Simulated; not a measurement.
Run report: InGa3P4, geometry relaxation

The run: geometry relaxation of InGa3P4 (P-4m2, 8 atoms in the cell). Method and program: DFT, PBE, plane waves, PAW.

The structure was made by a generator, so it may or may not be a known phase.

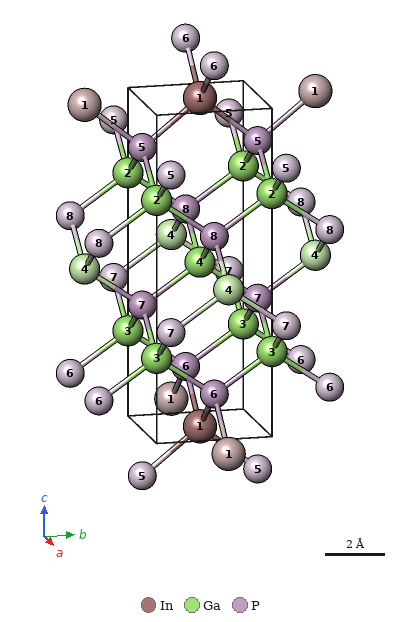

Figure 1. The input geometry (ball-and-stick view of the cell of the calculation, seen slightly off an axis; neighbours outside the cell are drawn fainter; atoms are numbered from 1 in the order of the input). Near neighbours in the crystal (not all of them lie inside the picture): In has 4 P at 2.62 Å; Ga has 4 P at 2.47 to 2.48 Å; P has 2 Ga at 2.47 Å and 2 In at 2.62 Å; P has 4 Ga at 2.48 Å.

### Input
```yaml
crystal:
  lattice:
    - [4.0946715637, 0.0, 0.0]
    - [0.0, 4.0946715637, 0.0]
    - [0.0, 0.0, 11.6449810347]
  atoms:
    - { symbol: INx, position: [0.5, 0.5, 0.0] }
    - { symbol: Ga, position: [0.0, 0.0, 0.7406097314] }
    - { symbol: Ga, position: [0.0, 0.0, 0.2593902686] }
    - { symbol: Ga, position: [0.5, 0.5, 0.5] }
    - { symbol: P, position: [0.5, 0.0, 0.8597504195] }
    - { symbol: P, position: [0.0, 0.5, 0.1402495805] }
    - { symbol: P, position: [0.5, 0.0, 0.3797787563] }
    - { symbol: P, position: [0.0, 0.5, 0.6202212437] }
basis:
  ecutwfc: 420
kpoints:
  mp_grid: { grid: [8, 8, 4] }
hamiltonian:
  xc: pbe
scf:
  occupations: { method: gaussian, width: 0.02 }
  max_iter: 100
output:
  forces: true
  eigenvalues: true
  stress: true
relax:
  adjacent_minimum: "off"
  f_tol: 0.01
  max_steps: 30
  cell: { stress_tol: 0.1, fix: [volume] }
```

Machine: 4 threads of Arm Neoverse V2, 24 GiB of memory available, shared host.

Launch command:
```bash
dft run input.yaml --threads 4 --pin off --max-ram 8192MiB --backend cpu --events-out ev --progress --plain --runs-dir out
```

### What the program printed
```
Error: YAML parse error: error: line 7 column 17: `INx` is not an element symbol (H … Og, case-exact)
 --> <input>:7:17
  |
5 |     - [0.0, 0.0, 11.6449810347]
6 |   atoms:
7 |     - { symbol: INx, position: [0.5, 0.5, 0.0] }
  |                 ^ `INx` is not an element symbol (H … Og, case-exact)
8 |     - { symbol: Ga, position: [0.0, 0.0, 0.7406097314] }
9 |     - { symbol: Ga, position: [0.0, 0.0, 0.2593902686] }
  |
```

### Outcome

| quantity | value |
| --- | --- |
| outcome | refused by the program |
| space group (tolerance 0.01 Å) | P-4m2 (115) |

### What went wrong

This input holds a deliberate fault: an unknown element (`crystal.atoms[0].symbol`). The program refused the input: “YAML parse error: error: line 7 column 17: `INx` is not an element symbol (H … Og, case-exact) --> <input>:7:17 | 5 | - [0.0, 0.0, 11.6449810347] 6 | atoms: 7 | - { symbol: INx, position: [0.5, 0.5, 0.0] } | ^ `INx` is not an element symbol (H … Og, case-exact) 8 | - { symbol: Ga, position: [0.0, 0.0, 0.7406097314] } …”

Run time: the run behind this (8 atoms in its input) lasted 0.02 s of wall time on 4 threads of Arm Neoverse V2. The machine was shared, and the program was a development build.
